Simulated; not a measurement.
## Geometry relaxation, with input and output: ThCo (part 2 of 2)

The same run, continued: ThCo (Cmcm, 4 atoms in the cell); DFT PBEsol, scalar-relativistic, plane waves, PAW, spin-polarised; cutoff 420 eV, 6×6×6 k-mesh, Gaussian smearing of 0.05 eV, collinear spins. It belongs to a series of runs on one base structure; here: volume 19.996 Å³/atom.

Geometry of the input (Å; fractional positions):
```
1.8439  -5.5619  0.0000
1.8439  5.5619  0.0000
0.0000  0.0000  3.8994
Th 0.8675  0.1325  0.2500
Th 0.1325  0.8675  0.7500
Co 0.5924  0.4076  0.2500
Co 0.4076  0.5924  0.7500
```

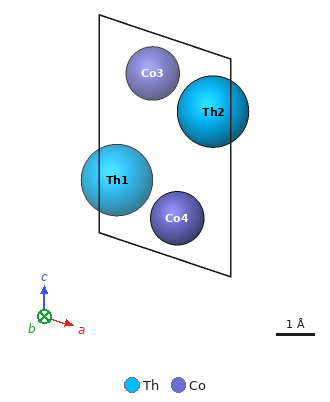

The geometry at step 2 of the log (spheres-only view of the reduced cell, along the b axis; atoms are numbered from 1 in the order of the input).

Output, continued
```
SCF iter   1: F=—  HF=-36299.622432 eV  |F-HF|=—  |Δ(HF+E_count)|=         —  Δρ=1.08e-3 (↑1.08e-3 ↓1.08e-3)  dr2=1.63e-2  dr2_m=3.13e-6  M=-0.000 μB ∫|m|=0.000 μB  β_m=0.65  ethr=2.93e-5  ⟨swp⟩=2.4  Hψ=19416  notcnv=0
preconditioner: auto → Resta (q_TF=auto, 2.586 Å⁻¹)  ε∞=11.0  [insulator: Δε(μ)=0.054 eV  Ē_g=8.080 eV  σ=0.050 eV  W_gap=0.52  n_scr=26 (ndim 8)  ℏωp=25.6 eV  f_vac=0.000  D(μ)=1.99/eV (n_scr^D=12)  ε∞_Penn≈11.0]
spin=Collinear: Resta preconditioning applied to the charge; magnetization (m = ρ↑ − ρ↓) channel mixes plain (no charge-response kernel on spin).
SCF iter   2: F=—  HF=-36299.619751 eV  |F-HF|=—  |Δ(HF+E_count)|=   2.68e-3  Δρ=3.59e-4 (↑3.56e-4 ↓3.59e-4)  dr2=1.44e-3  dr2_m=3.91e-7  M=-0.000 μB ∫|m|=0.000 μB  β_m=0.61  ethr=2.81e-5  ⟨swp⟩=2.1  Hψ=4798  notcnv=0
SCF iter   3: F=—  HF=-36299.619530 eV  |F-HF|=—  |Δ(HF+E_count)|=   2.21e-4  Δρ=8.87e-5 (↑8.87e-5 ↓8.79e-5)  dr2=3.53e-5  dr2_m=4.52e-9  M=-0.000 μB ∫|m|=0.000 μB  β_m=0.80  ethr=2.48e-6  ⟨swp⟩=2.0  Hψ=4908  notcnv=0
SCF iter   4: F=—  HF=-36299.619545 eV  |F-HF|=—  |Δ(HF+E_count)|=   1.54e-5  Δρ=4.01e-5 (↑4.01e-5 ↓3.98e-5)  dr2=6.00e-6  dr2_m=2.42e-10  M=-0.000 μB ∫|m|=0.000 μB  β_m=0.84  ethr=6.09e-8  ⟨swp⟩=2.0  Hψ=5114  notcnv=0
SCF iter   5: F=—  HF=-36299.619545 eV  |F-HF|=—  |Δ(HF+E_count)|=   2.62e-7  Δρ=7.57e-5 (↑7.55e-5 ↓7.57e-5)  dr2=9.27e-6  dr2_m=2.55e-11  M=0.000 μB ∫|m|=0.000 μB  β_m=0.62  ethr=1.03e-8  ⟨swp⟩=2.0  Hψ=6656  notcnv=0
SCF iter   6: F=—  HF=-36299.619546 eV  |F-HF|=—  |Δ(HF+E_count)|=   1.37e-6  Δρ=1.74e-5 (↑1.73e-5 ↓1.74e-5)  dr2=5.27e-7  dr2_m=6.50e-12  M=0.000 μB ∫|m|=0.000 μB  β_m=0.81  ethr=1.03e-8  ⟨swp⟩=2.0  Hψ=4894  notcnv=0
SCF iter   7: F=—  HF=-36299.619546 eV  |F-HF|=—  |Δ(HF+E_count)|=   1.82e-7  Δρ=2.03e-6 (↑1.99e-6 ↓2.03e-6)  dr2=1.29e-8  dr2_m=8.65e-13  M=0.000 μB ∫|m|=0.000 μB  β_m=0.83  ethr=9.09e-10  ⟨swp⟩=2.0  Hψ=6646  notcnv=0
SCF iter   8: F=—  HF=-36299.619546 eV  |F-HF|=—  |Δ(HF+E_count)|=   1.18e-8  Δρ=6.72e-7 (↑6.72e-7 ↓6.58e-7)  dr2=6.86e-10  dr2_m=1.77e-13  M=-0.000 μB ∫|m|=0.000 μB  β_m=0.92  ethr=2.23e-11  ⟨swp⟩=2.0  Hψ=4972  notcnv=0
SCF iter   9: F=—  HF=-36299.619546 eV  |F-HF|=—  |Δ(HF+E_count)|=   1.96e-9  Δρ=2.46e-7 (↑2.33e-7 ↓2.46e-7)  dr2=1.63e-10  dr2_m=3.38e-14  M=0.000 μB ∫|m|=0.000 μB  β_m=0.96  ethr=1.18e-12  ⟨swp⟩=2.0  Hψ=4974  notcnv=0
SCF iter  10: F=-36299.619546 eV  HF=-36299.619546 eV  |F-HF|=1.81e-9  |Δ(HF+E_count)|=  5.68e-10  Δρ=8.53e-7 (↑8.48e-7 ↓8.53e-7)  dr2=2.04e-9  dr2_m=3.74e-15  M=-0.000 μB ∫|m|=0.000 μB  ethr=1.00e-12  ⟨swp⟩=2.6  Hψ=10004  notcnv=0
the starting moments were not kept: the SCF closed with an absolute magnetisation of 1.5e-7 μB, where they sum to 0.1 μB in size (2 sites). That is at most 0.1 of that sum. Measured as dr2_m measures the in/out step, that magnetisation stands 9.5e-15 eV from none, at or under the dr2_threshold of 2.6e-9 eV: it is no larger than a step whose dr2_m would equal this threshold.
SCF 3 converged in 10 iterations: F = -36299.619546 eV  dr2 = 2.04e-9
relax step   3: F+E_penalty+E_count = -36299.61954649 eV  Δ(F+E_penalty+E_count) = -1.553e-3 eV  max|allowed force component| = 1.386e-2 eV/Å  Δτ_max = 0.0040 Å  P = -1.685 GPa  Ω = 79.983 Å³  energy of the carried Pulay correction = -2.045e-6 eV  fix = [volume]  reactions: volume -1.685 GPa  (10 SCF iters, accepted)
Initial wavefunctions: pseudopotential atomic-orbital guess (no wavefunctions were taken with the density)
iter 1 solved again at ethr=2.91e-7 eV; its pass at ethr=3.10e-3 eV (dr2=1.69e-4 eV) is discarded
SCF iter   1: F=—  HF=-36299.619551 eV  |F-HF|=—  |Δ(HF+E_count)|=         —  Δρ=6.63e-5 (↑6.63e-5 ↓6.63e-5)  dr2=3.04e-7  dr2_m=4.58e-14  M=0.000 μB ∫|m|=0.000 μB  β_m=0.65  ethr=2.91e-7  ⟨swp⟩=3.5  Hψ=25051  notcnv=0
preconditioner: auto → Kerker (q_TF=auto, 2.586 Å⁻¹)  [metal: Δε(μ)=0.051 eV  Ē_g=8.083 eV  σ=0.050 eV  W_gap=0.49  n_scr=26 (ndim 8)  ℏωp=25.6 eV  f_vac=0.000  D(μ)=1.97/eV (n_scr^D=12)]
spin=Collinear: Kerker preconditioning applied to the charge; magnetization (m = ρ↑ − ρ↓) channel mixes plain (no charge-response kernel on spin).
SCF iter   2: F=—  HF=-36299.619555 eV  |F-HF|=—  |Δ(HF+E_count)|=   4.12e-6  Δρ=2.38e-5 (↑2.38e-5 ↓2.38e-5)  dr2=3.90e-8  dr2_m=4.21e-15  M=0.000 μB ∫|m|=0.000 μB  β_m=0.65  ethr=5.24e-10  ⟨swp⟩=2.4  Hψ=6673  notcnv=0
SCF iter   3: F=—  HF=-36299.619556 eV  |F-HF|=—  |Δ(HF+E_count)|=   6.75e-7  Δρ=1.15e-6 (↑1.15e-6 ↓1.15e-6)  dr2=1.92e-9  dr2_m=1.45e-15  M=-0.000 μB ∫|m|=0.000 μB  β_m=0.53  ethr=6.73e-11  ⟨swp⟩=2.0  Hψ=4505  notcnv=0
SCF iter   4: F=—  HF=-36299.619556 eV  |F-HF|=—  |Δ(HF+E_count)|=  2.47e-10  Δρ=2.92e-7 (↑2.92e-7 ↓2.91e-7)  dr2=1.21e-10  dr2_m=8.10e-16  M=0.000 μB ∫|m|=0.000 μB  β_m=0.57  ethr=3.31e-12  ⟨swp⟩=2.5  Hψ=6149  notcnv=0
SCF iter   5: F=—  HF=-36299.619556 eV  |F-HF|=—  |Δ(HF+E_count)|=  6.11e-10  Δρ=1.09e-6 (↑1.09e-6 ↓1.09e-6)  dr2=3.35e-9  dr2_m=3.98e-16  M=-0.000 μB ∫|m|=0.000 μB  β_m=0.78  ethr=1.00e-12  ⟨swp⟩=1.0  Hψ=3640  notcnv=0
SCF iter   6: F=-36299.619556 eV  HF=-36299.619556 eV  |F-HF|=6.77e-10  |Δ(HF+E_count)|=  1.31e-10  Δρ=4.88e-7 (↑4.88e-7 ↓4.87e-7)  dr2=7.25e-10  dr2_m=1.24e-16  M=-0.000 μB ∫|m|=0.000 μB  ethr=1.00e-12  ⟨swp⟩=3.2  Hψ=11679  notcnv=0
the starting moments were not kept: the SCF closed with an absolute magnetisation of 2.7e-8 μB, where they sum to 0.1 μB in size (2 sites). That is at most 0.1 of that sum. Measured as dr2_m measures the in/out step, that magnetisation stands 3.1e-16 eV from none, at or under the dr2_threshold of 2.6e-9 eV: it is no larger than a step whose dr2_m would equal this threshold.
SCF 4 converged in 6 iterations: F = -36299.619556 eV  dr2 = 7.25e-10
relax step   4: F+E_penalty+E_count = -36299.61955613 eV  Δ(F+E_penalty+E_count) = -9.643e-6 eV  max|allowed force component| = 1.385e-2 eV/Å  Δτ_max = 0.0000 Å  P = -1.685 GPa  Ω = 79.983 Å³  fix = [volume]  reactions: volume -1.685 GPa  stress off target by 3.76e-1 GPa on what of the cell is left free  SCF on the basis re-selected at this cell (its energy is not comparable with the rows above)  (6 SCF iters)
basis re-selected at this cell: Δ(F+E_penalty+E_count) = -9.643e-6 eV, ΔP = +0.000 GPa vs the last step (what re-selecting the basis moved, of the pressure what is left beyond the Pulay correction that the steps carried, after the strain that the cell walked since its last selection, with what the two solves' SCF thresholds leave and, on support functions, any second-order correction that the steps lacked; it is no measure of the basis error at this ecutwfc). This SCF's stress stands 3.76e-1 GPa from its target on what of the cell is left free (relax.cell.stress_tol is 4.00e-1 GPa) and its largest allowed force component is 1.39e-2 eV/Å (relax.f_tol is 4.00e-2 eV/Å): within both
SCF converged after 6 iterations
Magnetization: -0.0000 μB (29.0000 up, 29.0000 down)
Absolute magnetization: 0.0000 μB (∫|ρ↑−ρ↓|, with the PAW one-centre terms)
Spin contamination: 0.0000 ħ² per cell (⟨S²⟩ above its minimum at these occupations)
Per-site moments (μB) at R_I (Å): [(1.943181755767996e-9, 1.124028292497542), (1.9431816984783455e-9, 1.124028292497542), (-7.073354879355086e-9, 1.124028292497542), (-7.073354872403527e-9, 1.124028292497542)]
Free energy (F): -36299.619556 eV
Harris-Foulkes:  -36299.619556 eV  (|F-HF|=6.77e-10)
Internal energy: -36299.617091 eV  (E = F + TS)
E sigma→0 (E₀):  -36299.618324 eV
Entropy (-TS):   -0.002465 eV (-0.616 meV/atom)
Fermi energy:    17.516651 eV
--- Per-component energies (eV) ---
  E_band       = -463.056829
  E_kinetic    = 1378.567549
  E_local      = -8230.617798  (includes V_loc(G=0)·N_el)
  E_nonlocal   = 1239.258129
  E_hartree    = 3503.883663
  E_xc         = -1090.710319
  E_vxc        = -769.338502  (∫ρ·V_xc dr)
  E_paw        = -26723.496094  (= ΣΔE_a)
  E_vpaw       = -1088.690589  (= ΣTr[D̂ρ^β])
  E_aug_tail   = 0.000121  (compensation charges beyond the density's cutoff)
  E_ewald      = -6377.153838
  E_core_change = 0.651496  (= ΣΔE_core)
  E_smearing   = -0.002465  (= −TS)
  E_closure    = 0.000000  (closes the sum)
  Σ components = -36299.619556   (vs F -36299.619556, Δ=0.00e0)
--- Forces (eV/Å), atoms counted from 1 ---
  atom   1  Th    -0.00000000     0.01385326     0.00000000
  atom   2  Th     0.00000000    -0.01385326    -0.00000000
  atom   3  Co    -0.00000000    -0.00162801     0.00000000
  atom   4  Co     0.00000000     0.00162801    -0.00000000
  max |Σ_I F_I| component: 0.00e0 eV/Å
--- Stress (GPa, compression-positive) ---
       -1.555010      -0.000000       0.000000
       -0.000000      -2.060981       0.000000
        0.000000       0.000000      -1.438240
  P = ⅓ Tr σ = -1.6847 GPa (-16.847 kbar)
--- Band table (eV; the first three rows and the last of 104) ---
  k-point 0 ↑: bands = ["-76.7211", "-76.7178", "-40.2111", "-40.1925", "-40.1891", "-40.1850", "-40.1575", "-40.1365", "-21.4012", "-21.2150", "-0.3704", "0.4686", "0.9635", "1.1142", "1.1669", "1.4125", "11.4831", "13.2923", "14.1022", "14.1144", "14.8604", "14.9865", "15.4923", "15.5770", "15.9752", "16.2155", "16.4901", "16.6243", "18.2881", "18.8449", "19.2810", "19.3059", "19.5627", "19.7143", "19.7249"]
  k-point 1 ↑: bands = ["-76.7209", "-76.7180", "-40.2107", "-40.1949", "-40.1888", "-40.1852", "-40.1552", "-40.1374", "-21.3805", "-21.2189", "-0.2544", "0.3046", "0.8831", "0.9726", "1.1029", "1.2946", "12.0630", "13.8363", "14.1594", "14.4401", "15.1379", "15.1381", "15.5338", "15.8001", "15.9909", "16.1452", "16.4259", "16.4636", "18.1642", "18.8346", "18.8507", "18.9383", "19.3031", "19.5708", "19.6238"]
  k-point 2 ↑: bands = ["-76.7203", "-76.7186", "-40.2090", "-40.2003", "-40.1879", "-40.1859", "-40.1500", "-40.1401", "-21.3295", "-21.2358", "0.0312", "0.0627", "0.3468", "0.9677", "0.9981", "1.0730", "13.3364", "14.3853", "14.7421", "15.2070", "15.5570", "15.5768", "15.6808", "15.7203", "16.2330", "16.2446", "16.3314", "16.5506", "17.4756", "18.2616", "18.4121", "18.5040", "18.8452", "19.1129", "19.5996"]
  k-point 51 ↓: bands = ["-76.7195", "-76.7195", "-40.2055", "-40.2055", "-40.1868", "-40.1868", "-40.1445", "-40.1445", "-21.2733", "-21.2733", "-0.5055", "-0.5055", "1.0358", "1.0358", "1.1330", "1.1330", "14.1339", "14.1339", "15.2924", "15.2924", "15.5154", "15.5154", "15.6418", "15.6418", "15.9838", "15.9838", "16.3850", "16.3850", "17.7008", "17.7008", "18.6735", "18.6735", "18.8916", "18.8916", "19.8675"]
--- Relaxed structure (3 steps of the walk, 2 accepted, 1 SCFs on fresh bases) ---
  F+E_penalty+E_count = -36299.61955613 eV   max|allowed force component| = 1.385e-2 eV/Å   (the final SCF, on the basis selected at the relaxed cell)
  cell:  # Å, volume = 79.9825 Å³
    - [1.8476994851892392, -5.542247355966861, -3.628923655251741e-19]
    - [1.8476994851892392, 5.542247355966861, -3.6289236552517206e-19]
    - [-7.674077902637359e-19, 6.972074867156214e-34, 3.9052416285374068]
  atoms:
    - { symbol: Th, position: [0.8671459940903997, 0.13285400590960028, 0.25] }
    - { symbol: Th, position: [0.13285400590960028, 0.8671459940903997, 0.75] }
    - { symbol: Co, position: [0.5926646149195911, 0.4073353850804089, 0.25] }
    - { symbol: Co, position: [0.4073353850804089, 0.5926646149195911, 0.75] }
--- Löwdin populations: 4 sites ---
  site symbol       q [e]    m [muB]
     0     Th     12.2767     0.0000
     1     Th     12.2767     0.0000
     2     Co     16.6080    -0.0000
     3     Co     16.6080    -0.0000
  spilling = 0.003977 (of n_electrons = 58.000000)
```

File populations.tsv
```
# site	symbol	l	j	q_up	q_dn
# orbitals = lowdin
# n_electrons = 58.000000
# spilling = 0.003977
# projection_atom_Th: [Xe 4f14 5d10] 5f0 6s2 6p6 6d2 7s2
0	Th	0_6S	-	0.951843	0.951843
0	Th	0_7S	-	0.365023	0.365023
0	Th	1_6P	-	2.926855	2.926855
0	Th	2_6D	-	1.562086	1.562086
0	Th	3_5F	-	0.332523	0.332523
1	Th	0_6S	-	0.951843	0.951843
1	Th	0_7S	-	0.365023	0.365023
1	Th	1_6P	-	2.926855	2.926855
1	Th	2_6D	-	1.562086	1.562086
1	Th	3_5F	-	0.332523	0.332523
2	Co	0_3S	-	0.984156	0.984156
2	Co	0_4S	-	0.324115	0.324115
2	Co	1_3P	-	2.991237	2.991237
2	Co	2_3D	-	4.004496	4.004496
3	Co	0_3S	-	0.984156	0.984156
3	Co	0_4S	-	0.324115	0.324115
3	Co	1_3P	-	2.991237	2.991237
3	Co	2_3D	-	4.004496	4.004496
```

Trajectory as extended XYZ (Å, eV, eV/Å), 4 frames, from step=1 to step=4
```
4
Lattice="1.8439 -5.5619 0.0000 1.8439 5.5619 0.0000 0.0000 0.0000 3.8994" Properties=species:S:1:pos:R:3:forces:R:3 step=1 energy=-36299.61799 pressure_GPa=-1.56
Th    1.8439   -4.0881    0.9748    0.0000   0.0397   0.0000
Th    1.8439    4.0881    2.9245    0.0000  -0.0397   0.0000
Co    1.8439   -1.0283    0.9748    0.0000  -0.0073   0.0000
Co    1.8439    1.0283    2.9245    0.0000   0.0073   0.0000
4
Lattice="1.8528 -5.5216 0.0000 1.8528 5.5216 0.0000 0.0000 0.0000 3.9090" Properties=species:S:1:pos:R:3:forces:R:3 step=2 energy=-36299.61757 pressure_GPa=-1.88 accepted=F
Th    1.8528   -4.0375    0.9773    0.0000  -0.1819   0.0000
Th    1.8528    4.0375    2.9318    0.0000   0.1819   0.0000
Co    1.8528   -1.0297    0.9773    0.0000   0.0060   0.0000
Co    1.8528    1.0297    2.9318    0.0000  -0.0060   0.0000
4
Lattice="1.8477 -5.5422 0.0000 1.8477 5.5422 0.0000 0.0000 0.0000 3.9052" Properties=species:S:1:pos:R:3:forces:R:3 step=3 energy=-36299.61955 pressure_GPa=-1.69
Th    1.8477   -4.0696    0.9763    0.0000   0.0139   0.0000
Th    1.8477    4.0696    2.9289    0.0000  -0.0139   0.0000
Co    1.8477   -1.0271    0.9763    0.0000  -0.0016   0.0000
Co    1.8477    1.0271    2.9289    0.0000   0.0016   0.0000
4
Lattice="1.8477 -5.5422 0.0000 1.8477 5.5422 0.0000 0.0000 0.0000 3.9052" Properties=species:S:1:pos:R:3:forces:R:3 step=4 energy=-36299.61956 pressure_GPa=-1.68
Th    1.8477   -4.0696    0.9763    0.0000   0.0139   0.0000
Th    1.8477    4.0696    2.9289    0.0000  -0.0139   0.0000
Co    1.8477   -1.0271    0.9763    0.0000  -0.0016   0.0000
Co    1.8477    1.0271    2.9289    0.0000   0.0016   0.0000
```

Summary

```csv
quantity,value
outcome,converged
space group (tolerance 0.01 Å),Cmcm (63)
electrons treated,58
free energy,−36299.6196 eV
Fermi energy,17.517 eV
gap on the k-point mesh,none (metallic)
net moment of the cell,0.00 μB
integrated absolute moment,0.00 μB
pressure,−1.68 GPa
final volume,79.98 Å³
largest force (length of the vector) at the end,0.014 eV/Å
final cell,"a = 5.842 Å, b = 5.842 Å, c = 3.905 Å, α = 90.00°, β = 90.00°, γ = 143.12°"
hardware,"4 threads of an Arm (aarch64) CPU, shared host"
wall time,53 s (CPU time 3.4 min)
peak memory,0.61 GiB
```

Remarks

The program warns: starting moments were lost or changed. Spin–orbit coupling is left out, which matters for Th.
